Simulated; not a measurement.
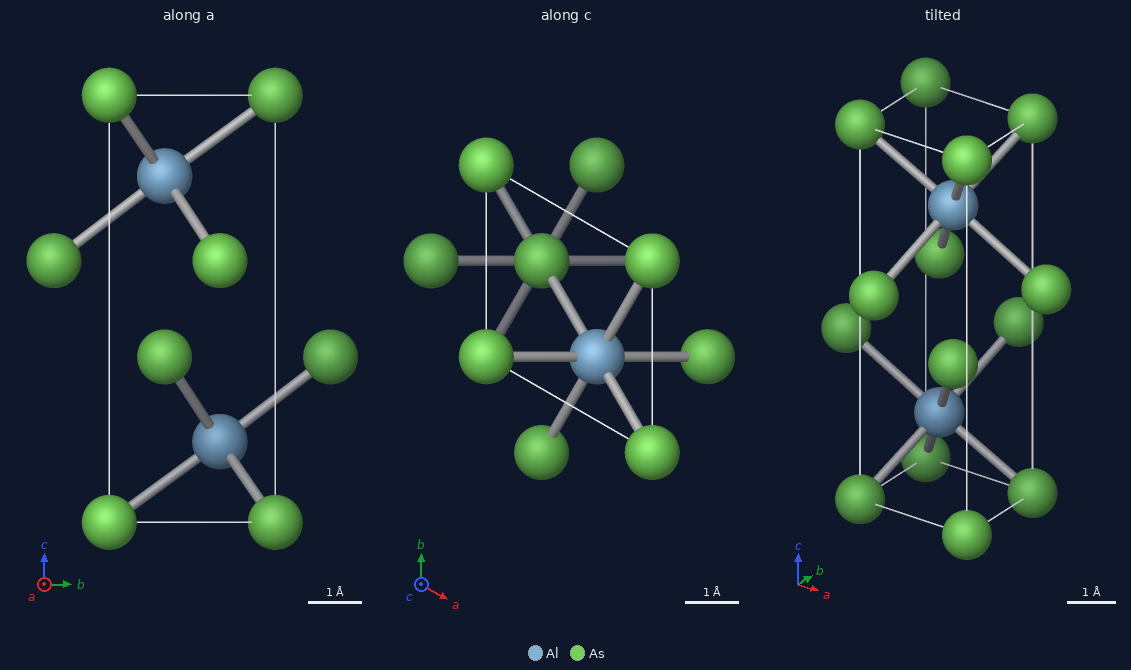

View along the a axis, along the c axis and slightly off an axis, drawn as a ball-and-stick model. Thin lines show the conventional unit cell, with boundary atoms drawn in all their periodic places. Some atoms of the next cells are drawn as well.

The composition is Al$_{2}$As$_{3}$.

What are the neighbours of Al?

Answer. Six As in an octahedral arrangement at about 2.6 Å.

What kind of network do the bonds form?

Answer. The contacts within bonding distance build Al2As3 layers parallel to (001).

Origin of the cell: a textbook structure type filled with these elements (whether it is the usual form wasn't checked). A relaxation with DFT PBE, scalar-relativistic, plane waves, PAW gave the geometry drawn.

Timing: the PBE cell relaxation behind this (5 atoms in its input) took 80 s of wall time on one thread of Intel Xeon 6975P-C (Granite Rapids), with a peak memory of 0.53 GiB. The host was shared, so the time is rough. The program was a development build.
